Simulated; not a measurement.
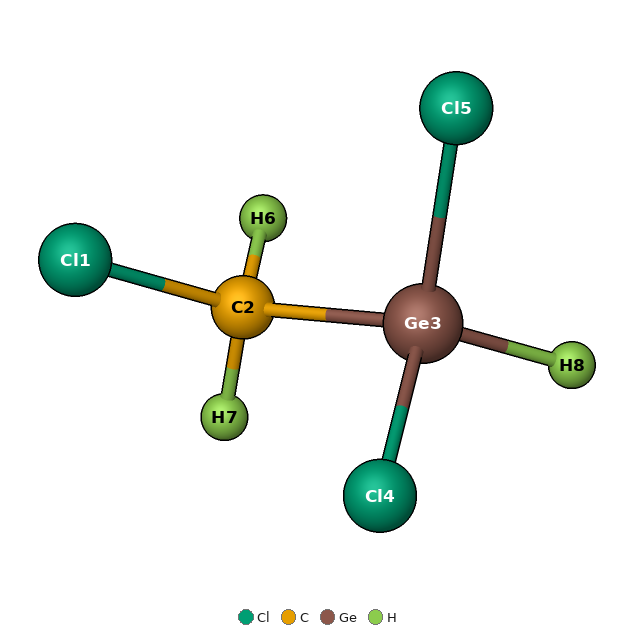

Harmonic vibrations computed with RKS PBE0-D4/def2-TZVP at a stationary point of the same level.

Question: How many imaginary frequencies does it have?

Answer: A minimum: no imaginary frequency, and the lowest mode lies at 46 cm⁻¹.

Question: List the wavenumbers.

Answer: 18 modes: 46, 95, 149, 153, 250, 423, 443, 572, 685, 703, 761, 795, 1131, 1198, 1424, 2174, 3089, 3158 cm⁻¹.

The PBE0-D4/def2-TZVP vibrational analysis behind this (8 atoms in its input) needed 2.1 min of wall time on 4 threads of Arm Neoverse V2. The host was shared with other jobs. The program was a development build.
